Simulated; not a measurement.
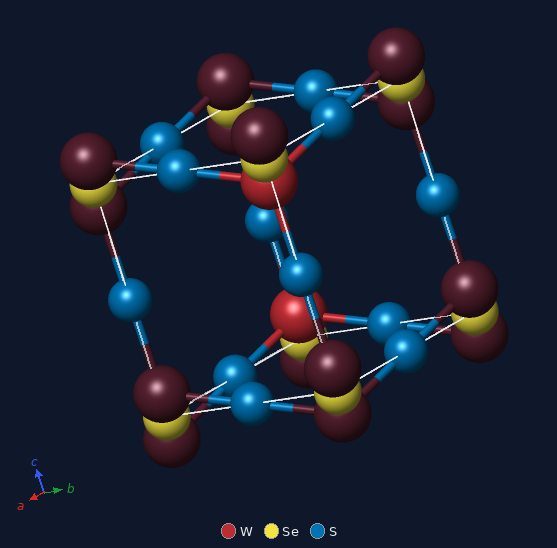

Structure drawing (ball-and-stick), viewed slightly off an axis. The parallelepiped is the simulation cell. Atoms outside the box are added where they are bonded to one inside, in fainter colours.

Full input:
```yaml
crystal:
  lattice:
    - [3.6141351458, 2.0866218993, 6.2351957372]
    - [-3.6141351458, 2.0866218993, 6.2351957372]
    - [0.0, -4.1732437987, 6.2351957372]
  atoms:
    - { symbol: W, position: [0.8737339591, 0.8737339591, 0.8737339591] }
    - { symbol: W, position: [0.1262660409, 0.1262660409, 0.1262660409] }
    - { symbol: Se, position: [0.0, 0.0, 0.0] }
    - { symbol: S, position: [0.0, 0.0, 0.5] }
    - { symbol: S, position: [0.5, 0.0, 0.0] }
    - { symbol: S, position: [0.0, 0.5, 0.0] }
basis:
  ecutwfc: 420
kpoints:
  mp_grid: { grid: [6, 6, 6] }
  band_path:
    path:
      - [[0.0, 0.0, 0.0], [0.5, 0.5, 0.5], [0.75867194, 0.24132806, 0.5]]
      - [[0.5, -0.24132806, 0.24132806], [0.5, 0.0, 0.0], [0.0, 0.0, 0.0], [0.37066403, -0.37066403, 0.0]]
      - [[0.62933597, 0.0, 0.37066403], [0.5, 0.0, 0.5], [0.0, 0.0, 0.0]]
    npoints: 14
hamiltonian:
  xc: pbe
scf:
  occupations: { method: gaussian, width: 0.1 }
  n_extra_bands: 15
output:
  forces: true
  stress: true
  eigenvalues: true
  populations: true
  dos: { projected: true, de: 0.02, nscf_kmesh: { grid: [8, 8, 8] } }
  bader: true
  write_density: true
  write_potential: true
  elf: true
  volumetric_format: npy
```
Run as:
```sh
dft run input.yaml --threads 1 --pin off --max-ram 2560MiB --backend cpu --events-out ev --progress --plain --runs-dir out
```

Method used: DFT PBE, scalar-relativistic, plane waves, PAW. It ran with an energy cutoff of 420 eV, the zone sampled with 6×6×6 points, Gaussian smearing of 0.1 eV, no spin polarisation.

### Is the electronic structure metallic or gapped?

A metal: bands cross the Fermi level.

### Which way would the volume go on relaxing?

The computed pressure is 0.0 GPa, close to zero.

Provenance: a random cell made by a generator, so it need not be a real form of the compound. Earlier steps of the study, as a rule a relaxation of our own, may have changed the cell and positions, so they can lie some per cent off the listed ones. A calculation with the program used it as input.

A run of the PBE single point behind this (6 atoms in its input) took 2.1 min (wall time) on one thread of Intel Xeon Platinum 8488C (Sapphire Rapids), with a peak memory of 1.1 GiB. The host was shared, so the time is rough. The program was a development build.
